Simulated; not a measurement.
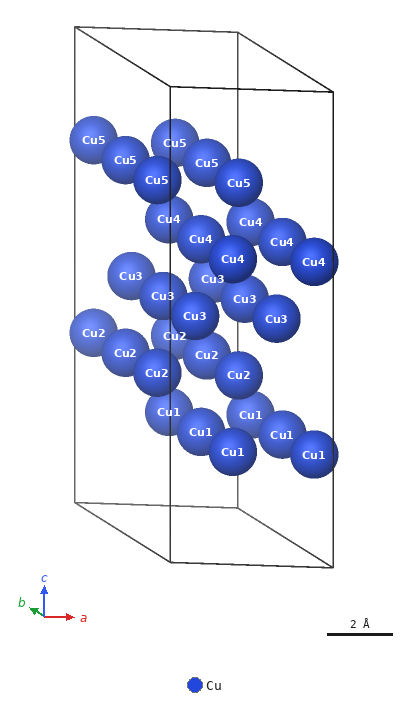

Figure 1. The structure as given in the input (spheres-only view of the 2 × 3 repeat of the cell, with the vacuum cut short, seen slightly off an axis; atoms are numbered from 1 in the order of the input).

**Single-point calculation, with input and output: Cu**

System: Cu (slab, 5 atoms in the cell).
Method: DFT, r2SCAN, plane waves, PAW, no spin polarisation.

Figures and captions count atoms from 1; the log counts them from 0 in places.

**The input**
```yaml
crystal:
  lattice:
    - [2.528840317, 0.0, 0.0]
    - [-1.2644201585, 2.1900399567, 0.0]
    - [0.0, 0.0, 24.2592]
  atoms:
    - { symbol: Cu, position: [0.8333333333, 0.1666666667, 0.3309599957] }
    - { symbol: Cu, position: [0.1666666667, 0.8333333333, 0.4152994021] }
    - { symbol: Cu, position: [0.5, 0.5, 0.4999999922] }
    - { symbol: Cu, position: [0.8333333333, 0.1666666667, 0.5847005911] }
    - { symbol: Cu, position: [0.1666666667, 0.8333333333, 0.6690400188] }
  periodic: [true, true, false]
kpoints:
  mp_grid: { grid: [18, 18, 1] }
scf:
  occupations: { method: fermi_dirac, width: 0.05 }
  lower_state_search: standard
hamiltonian:
  xc: r2scan
  pseudopotentials: { kind: paw }
output:
  forces: true
  stress: true
  eigenvalues: true
```

Machine: 2 threads of Intel Xeon (Granite Rapids), 64 GiB of memory available, shared host.

Launch command:
```bash
dft run input.yaml --threads 2 --pin off --max-ram 4096MiB --backend cpu --events-out ev --progress --plain --runs-dir out
```

**Output**
```
Warning: crystal.periodic: the lattice vector that does not repeat stood 0.000° off the slab's normal, 24.259 Å along it as the deck builds it. The run solves the slab on a vector along the normal, 40.203 Å long, with every atom where it was (on the deck's vector they left 16.06 Å outside them, and the widest stretch free of ions among them is 2.05 Å). A fractional position that the run reports is one of the run's cell, which starts as this one, and not of the deck's: it goes into a deck with that cell's vectors. The slab on that cell runs as it stands in a deck that lists each atom with its symbol and moment, types crystal.periodic and leaves out crystal.checkpoint, crystal.saddle_side, crystal.structure_sha256, crystal.space_group, crystal.setting, crystal.reduce_to_primitive, crystal.supercell, crystal.defects and each atom's wyckoff. Where those keys changed the vectors of the plane, lay the indices of each lattice_plane and lattice_line anew on these rows. Along the normal they count this vector already. An outside_sphere can name other atoms there (type this run's as sites). In the order of the run's atom list the slab is: crystal.lattice: [[2.528840317, 0.0, 0.0], [-1.2644201585, 2.1900399567, 0.0], [0.0, -0.0, 40.20310179277504]]; position: [0.8333333333000001, 0.16666666669999997, 0.19970659898506424]; position: [0.16666666669999997, 0.8333333333, 0.25059835699629734]; position: [0.5, 0.5, 0.301708059077125]; position: [0.8333333333000001, 0.16666666669999997, 0.35281776646801455]; position: [0.16666666669999997, 0.8333333333, 0.4037095373320112];
crystal.periodic: the lattice vector that does not repeat stood 0.000° off the slab's normal, 24.259 Å along it as the deck builds it. The run solves the slab on a vector along the normal, 40.203 Å long, with every atom where it was (on the deck's vector they left 16.06 Å outside them, and the widest stretch free of ions among them is 2.05 Å). A fractional position that the run reports is one of the run's cell, which starts as this one, and not of the deck's: it goes into a deck with that cell's vectors. The slab on that cell runs as it stands in a deck that lists each atom with its symbol and moment, types crystal.periodic and leaves out crystal.checkpoint, crystal.saddle_side, crystal.structure_sha256, crystal.space_group, crystal.setting, crystal.reduce_to_primitive, crystal.supercell, crystal.defects and each atom's wyckoff. Where those keys changed the vectors of the plane, lay the indices of each lattice_plane and lattice_line anew on these rows. Along the normal they count this vector already. An outside_sphere can name other atoms there (type this run's as sites). In the order of the run's atom list the slab is: crystal.lattice: [[2.528840317, 0.0, 0.0], [-1.2644201585, 2.1900399567, 0.0], [0.0, -0.0, 40.20310179277504]]; position: [0.8333333333000001, 0.16666666669999997, 0.19970659898506424]; position: [0.16666666669999997, 0.8333333333, 0.25059835699629734]; position: [0.5, 0.5, 0.301708059077125]; position: [0.8333333333000001, 0.16666666669999997, 0.35281776646801455]; position: [0.16666666669999997, 0.8333333333, 0.4037095373320112];
Engine: dft, x86_64-unknown-linux-gnu
Pseudopotentials: kind: paw
Pseudopotential: Cu, paw, valence charge 19, recommended cutoff 500 eV (meta_gga), Cu.paw
Functional definition: r2SCAN
  parameter k0 = 0.174
  parameter k1 = 0.065
  parameter a1 = 4.9479
  exchange = r2scan_x(k0 = k0, k1 = k1, a1 = a1)
  correlation = r2scan_c
Crystal: 5 atoms, lattice volume = 222.655 Å³
Basis set: ecut = 500 eV, 5637 PW (Γ), exchange–correlation on 80×80×1200 points (64 copies of the dense FFT grid, shifted against one another)
Bands: 57, of which v1, the nominal top of the filled ones, is band 48 counted from 1 (47 counted from 0)
Symmetry: 12 space group operations
Space group: P-3m1 (ITA 164), of the structure as read, at distance tolerance 6.1e-5 Å
k-points: 37 of 324
Non-local potential: Cu, projectors of the file, l = 0: 3, l = 1: 2, l = 2: 3, l = 3: 1
PAW form: soft (Blöchl's): semilocal exchange-correlation on the pseudo side does not see the compensation charge
PAW frozen core: Cu, regenerated for the run's functional (the file was generated under x = pbe(κ = 0.804, μ = 0.2195149727645171), c = pbe(β = 0.06672455060314922))
PAW one-centre angular grid: Cu, 590 points (default); XC on 160 Gauss nodes
Initial density: superposition of atomic densities (neutral atoms: chi_scale 0, normalization atom), corrected by the library's trained network
Initial wavefunctions: pseudopotential atomic-orbital guess
Functional: x = r2scan, c = r2scan; τ floored in thin density (d = 2e-4 eV/Å³)
SCF iter   1: F=-33154.692876 eV  HF=-33155.173335 eV  |F-HF|=4.80e-1  |Δ(HF+E_count)|=         —  Δρ=2.15e-2  dr2=5.76e-1  dr2_τ=4.52e-3  ethr=1.77e-3  ⟨swp⟩=15.3  Hψ=14043  notcnv=0  defer=44
preconditioner: auto → LDOS  [metal: Δε(μ)=0.005 eV  Ē_g=9.186 eV  σ=0.050 eV  W_gap=0.03  n_scr=30 (ndim 8)  ℏωp=18.5 eV  f_vac=0.713  D(μ)=2.47/eV (n_scr^D=18)  β→1.0]
SCF iter   2: F=-33151.567108 eV  HF=-33156.000111 eV  |F-HF|=4.43e0  |Δ(HF+E_count)|=   8.27e-1  Δρ=5.53e-2  dr2=3.69e0  dr2_τ=1.98e-2  ethr=6.07e-4  ⟨swp⟩=4.0  Hψ=6121  notcnv=0  defer=94  recentre
SCF iter   3: F=-33155.055311 eV  HF=-33155.105677 eV  |F-HF|=5.04e-2  |Δ(HF+E_count)|=   8.94e-1  Δρ=6.64e-3  dr2=6.02e-2  dr2_τ=5.41e-4  ethr=6.07e-4  ⟨swp⟩=3.6  Hψ=5715  notcnv=0  defer=94
SCF iter   4: F=-33155.090495 eV  HF=-33155.095996 eV  |F-HF|=5.50e-3  |Δ(HF+E_count)|=   9.68e-3  Δρ=1.50e-3  dr2=5.48e-3  dr2_τ=2.18e-5  ethr=6.34e-5  ⟨swp⟩=2.6  Hψ=4176  notcnv=0  defer=93
SCF iter   5: F=-33155.093443 eV  HF=-33155.095426 eV  |F-HF|=1.98e-3  |Δ(HF+E_count)|=   5.70e-4  Δρ=5.36e-4  dr2=2.23e-3  dr2_τ=3.48e-6  ethr=5.77e-6  ⟨swp⟩=3.3  Hψ=4456  notcnv=0  defer=93
SCF iter   6: F=-33155.095129 eV  HF=-33155.095459 eV  |F-HF|=3.31e-4  |Δ(HF+E_count)|=   3.30e-5  Δρ=5.23e-4  dr2=3.53e-4  dr2_τ=1.70e-6  ethr=2.35e-6  ⟨swp⟩=3.0  Hψ=4218  notcnv=0  defer=93
SCF iter   7: F=-33155.095400 eV  HF=-33155.095416 eV  |F-HF|=1.62e-5  |Δ(HF+E_count)|=   4.32e-5  Δρ=1.31e-4  dr2=2.19e-5  dr2_τ=2.64e-7  ethr=3.71e-7  ⟨swp⟩=2.8  Hψ=3827  notcnv=0  defer=93
SCF iter   8: F=-33155.095406 eV  HF=-33155.095411 eV  |F-HF|=4.32e-6  |Δ(HF+E_count)|=   5.39e-6  Δρ=6.02e-5  dr2=5.85e-6  dr2_τ=5.88e-8  ethr=2.31e-8  ⟨swp⟩=3.1  Hψ=4230  notcnv=0  defer=93
SCF iter   9: F=-33155.095411 eV  HF=-33155.095411 eV  |F-HF|=2.40e-7  |Δ(HF+E_count)|=   5.25e-7  Δρ=2.00e-5  dr2=7.85e-7  dr2_τ=7.17e-9  ethr=6.16e-9  ⟨swp⟩=2.7  Hψ=3772  notcnv=0  defer=93
SCF iter  10: F=-33155.095412 eV  HF=-33155.095412 eV  |F-HF|=1.23e-7  |Δ(HF+E_count)|=   2.38e-7  Δρ=3.85e-6  dr2=4.95e-8  dr2_τ=6.47e-10  ethr=1.05e-10  ⟨swp⟩=18.5  Hψ=15378  notcnv=0
SCF 1 converged in 10 iterations: F = -33155.095412 eV  dr2 = 4.95e-8
  greatest PAW one-centre occupation: 1.000 electrons in one spin orbital (limit 2), on the Cu atom at site 4 (counted from 0), in its partial waves of l = 0
```

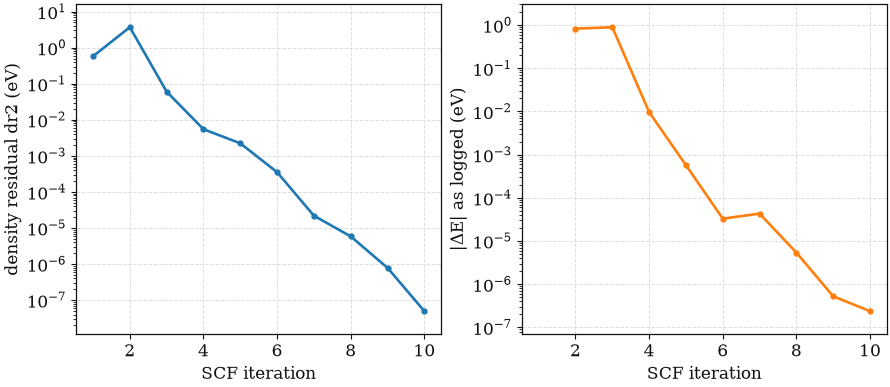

Figure 2. Convergence of the self-consistent field: density residual dr2 and size of the energy change against the SCF iteration. The residual comes down, with one marked jump up, by a factor of about 6, at step 2.

```
SCF converged after 10 iterations
Free energy (F): -33155.095412 eV
Harris-Foulkes:  -33155.095412 eV  (|F-HF|=1.23e-7)
Internal energy: -33155.076585 eV  (E = F + TS)
E sigma→0 (E₀):  -33155.085998 eV
Entropy (-TS):   -0.018827 eV (-3.765 meV/atom)
Fermi energy:    -4.848046 eV
--- Per-component energies (eV) ---
  E_band       = -3964.851466
  E_kinetic    = 1498.855152
  E_local      = -1005758.802277  (includes V_loc(G=0)·N_el)
  E_nonlocal   = 1981.119644
  E_hartree    = 500676.700154
  E_xc         = -417.106709
  E_vxc        = -620.842936  (∫ρ·V_xc dr)
  E_paw        = -8394.791945  (= ΣΔE_a)
  E_vpaw       = -2463.399351  (= ΣTr[D̂ρ^β])
  E_aug_tail   = 0.000762  (compensation charges beyond the density's cutoff)
  E_vtau       = 44.905735  (kinetic-family band-sum trace: ∫τ·v_τ [+ j·A + Jᵃ·Aᵃ] dr)
  E_ewald      = 477260.454173
  E_core_change = -1.505540  (= ΣΔE_core)
  E_smearing   = -0.018827  (= −TS)
  E_closure    = -0.000000  (closes the sum)
  Σ components = -33155.095412   (vs F -33155.095412, Δ=0.00e0)
--- Forces (eV/Å), atoms counted from 1 ---
  atom   1  Cu    -0.00000000    -0.00000000    -0.00138320
  atom   2  Cu    -0.00000000    -0.00000000     0.00039358
  atom   3  Cu    -0.00000000     0.00000000     0.00000000
  atom   4  Cu     0.00000000     0.00000000    -0.00039358
  atom   5  Cu     0.00000000     0.00000000     0.00138320
  max |Σ_I F_I| component: 1.16e-18 eV/Å
--- 2D stress c σ (N/m, compression-positive) ---
       -3.642452       0.000000       0.000000
       -0.000000      -3.642452       0.000000
        0.000000       0.000000       0.000000
  P = ½ c Tr σ = -3.6425 N/m
--- Band table (eV; the first three rows and the last of 37) ---
  k-point 0: bands = ["-121.4050", "-121.4038", "-121.3748", "-121.1192", "-121.1192", "-77.2690", "-77.2325", "-77.1778", "-77.1778", "-77.1765", "-77.1765", "-77.1761", "-77.1387", "-77.1387", "-76.9196", "-76.9196", "-76.9196", "-76.9196", "-76.8929", "-76.8928", "-14.5676", "-13.6268", "-12.2107", "-10.8746", "-10.3590", "-8.2216", "-8.1905", "-8.1064", "-8.1064", "-8.0245", "-8.0245", "-8.0069", "-8.0016", "-8.0016", "-7.7629", "-7.7629", "-7.7380", "-7.7380", "-7.6290", "-7.2191", "-7.2191", "-7.1615", "-7.1615", "-6.9356", "-6.9356", "-6.6793", "-6.6793", "-6.5798", "-6.5798", "-5.9330", "-5.2372", "-0.3595 (-0.3653°)", "-0.1026 (-0.1314°)", "0.5977", "0.8753", "1.5735", "2.3893"]
  k-point 1: bands = ["-121.4047", "-121.4035", "-121.3745", "-121.1189", "-121.1189", "-77.2681", "-77.2323", "-77.1818", "-77.1806", "-77.1785", "-77.1772", "-77.1739", "-77.1414", "-77.1394", "-76.9224", "-76.9224", "-76.9203", "-76.9203", "-76.8926", "-76.8926", "-14.4619", "-13.5243", "-12.1140", "-10.7878", "-10.2881", "-8.2763", "-8.2425", "-8.1364", "-8.0705", "-8.0389", "-8.0239", "-7.9987", "-7.9928", "-7.9648", "-7.7861", "-7.7671", "-7.7346", "-7.7027", "-7.6949", "-7.2572", "-7.2519", "-7.1471", "-7.1351", "-6.9352", "-6.8888", "-6.8189", "-6.6793", "-6.6660", "-6.5780", "-5.6831", "-4.9361", "-0.2794 (-0.2846°)", "-0.0061 (-0.0347°)", "0.6837", "0.9708", "1.6594", "2.4817"]
  k-point 2: bands = ["-121.4036", "-121.4025", "-121.3737", "-121.1180", "-121.1180", "-77.2655", "-77.2318", "-77.1912", "-77.1887", "-77.1808", "-77.1793", "-77.1735", "-77.1491", "-77.1413", "-76.9306", "-76.9306", "-76.9223", "-76.9223", "-76.8918", "-76.8917", "-14.1483", "-13.2215", "-11.8318", "-10.5386", "-10.0865", "-8.4226", "-8.3531", "-8.2366", "-8.1613", "-8.0599", "-7.9969", "-7.9713", "-7.9256", "-7.8582", "-7.8513", "-7.7968", "-7.7657", "-7.6620", "-7.6011", "-7.3348", "-7.2958", "-7.1686", "-7.1353", "-7.0813", "-6.9417", "-6.9348", "-6.6800", "-6.5730", "-6.4378", "-5.1822", "-4.2616", "-0.0407 (-0.0446°)", "0.2837 (0.2552°)", "0.9439", "1.2573", "1.9213", "2.7593"]
  k-point 36: bands = ["-121.3916", "-121.3916", "-121.3640", "-121.1071", "-121.1071", "-77.2555", "-77.2472", "-77.2472", "-77.2436", "-77.2293", "-77.2293", "-77.1920", "-77.1920", "-77.1876", "-76.9862", "-76.9862", "-76.9853", "-76.9853", "-76.8822", "-76.8822", "-9.1856", "-9.1396", "-9.1396", "-9.0794", "-9.0794", "-9.0204", "-9.0164", "-8.7940", "-8.7940", "-8.3996", "-8.2369", "-8.2369", "-7.8543", "-7.8397", "-7.8067", "-7.8067", "-7.3436", "-7.3436", "-7.1978", "-7.1302", "-6.7458", "-6.7458", "-6.6806", "-6.6375", "-6.6375", "-1.2929", "-1.2929", "-1.0873", "-0.8492", "-0.2164", "-0.2164", "0.8512", "0.8512", "1.4850", "2.1240", "3.6092", "3.6092"]
  ° read free of the cell's end (the report's vacuum.weakly_bound_levels)
```

**Key numbers**

| quantity | value |
| --- | --- |
| outcome | converged |
| electrons treated | 95 |
| free energy | −33155.0954 eV |
| Fermi energy | −4.848 eV |
| largest force (length of the vector) | 0.001 eV/Å |
| wall time | 19 s (CPU time 37 s) |
| peak memory | 1.2 GiB |

**Remarks**

Settings chosen away from the usual ones: scf.lower_state_search = "standard".
